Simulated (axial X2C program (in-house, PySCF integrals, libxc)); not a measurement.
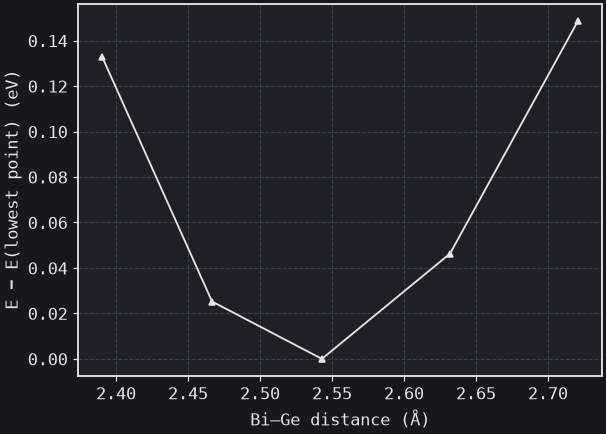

Figure 1. Energy at 5 bond lengths, for one set of occupations held fixed; the line joins the points. A polynomial of degree 3 through 5 points gives rₑ = 2.533 Å, ωₑ = 232.0 cm⁻¹ and Bₑ = 0.04813 cm⁻¹. The minimum lies 2.33 eV below Bi + Ge, each computed as one determinant at the same level.

Run report: BiGe, relativistic diatomic calculation

System: BiGe, single determinant with Ω = 3/2.
Method: PBE0, two-component X2C with atomic mean-field Coulomb and Gaunt terms, Bi dyall-cv3z, Ge dyall-cv3z (cores contracted) (axial X2C program (in-house, PySCF integrals, libxc)).

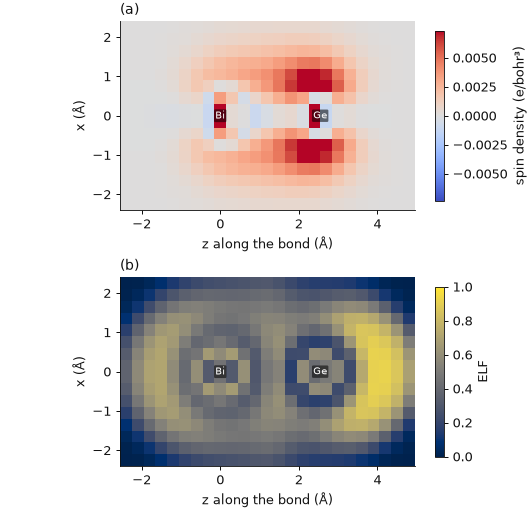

Figure 2. (a) spin density; (b) electron localisation function, in a plane that holds the axis, at 2.54 Å, on points 0.3 Å apart (one half computed, the other mirrored); the structure near the nuclei is finer than these points.

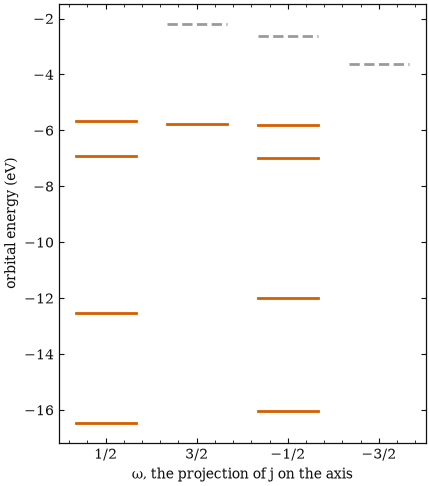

Figure 3. Orbital energies near the frontier at 2.54 Å, filled (solid) and empty (dashed). The highest filled spinor (1/2; 52 % Bi p, 42 % Ge p) lies at −5.66 eV, the lowest empty one (−3/2; 55 % Bi p, 42 % Ge p) at −3.64 eV.

These pictures come from the run below.

### The input
```
{"zs": [83, 32], "q": 0, "bas": ["dyall-cv3z", "dyall-cv3z"], "levels": ["PBE0", "HF", "M06"], "cc": true, "r0": 2.72, "thr": -1.0, "nmax": 90, "npts": 10, "nst": 2, "ntry": 6}
```

The line is the task of a batch: nuclear charges, charge, bases, the levels to run, a first guess of the distance and further settings. This report covers PBE0 with spin-orbit coupling. The log is that of the reference distance 2.543 Å, started from orbitals converged before.

Launched within a batch (the task file carries these settings):
```bash
python <driver script> task.json out
```

### Log
```
two-component X2C + atomic mean field  PBE0
basis functions 263  fitting functions 1473  grid points 5803
iter        total energy     max residual
   1     -23640.907523357     2.87e-05
   2     -23640.907523358     1.67e-06
converged
one-electron -33450.22596182  Coulomb 9761.99303193  exact exchange -118.99947889  xc functional -364.55578423  nuclear repulsion 552.69157381  atomic mean-field constant -21.81090416
```

### The points of the curve

| R (Å) | E (hartree) | dipole (D; origin at the first atom, positive when the second is positive) | highest filled (eV) | lowest empty (eV) |
| --- | --- | --- | --- | --- |
| 2.390 | −23640.902643 | −0.44 | −5.76 | −3.84 |
| 2.467 | −23640.906596 | −0.36 | −5.71 | −3.74 |
| 2.543 | −23640.907523 | −0.30 | −5.66 | −3.64 |
| 2.632 | −23640.905822 | −0.26 | −5.60 | −3.54 |
| 2.721 | −23640.902054 | −0.26 | −5.54 | −3.45 |

### Results in brief

- outcome: converged
- bond length rₑ: 2.533 Å
- ωₑ: 232.0 cm⁻¹
- energy at the minimum: −23640.90754 hartree
- depth below the fragments: 2.33 eV
- hardware: 1 thread of Arm Neoverse V1, 24 GiB of memory available, shared host
- wall time: 16 s
- peak memory: 0.74 GiB

### Remarks

Limits: 5 of the 10 points asked for were kept.
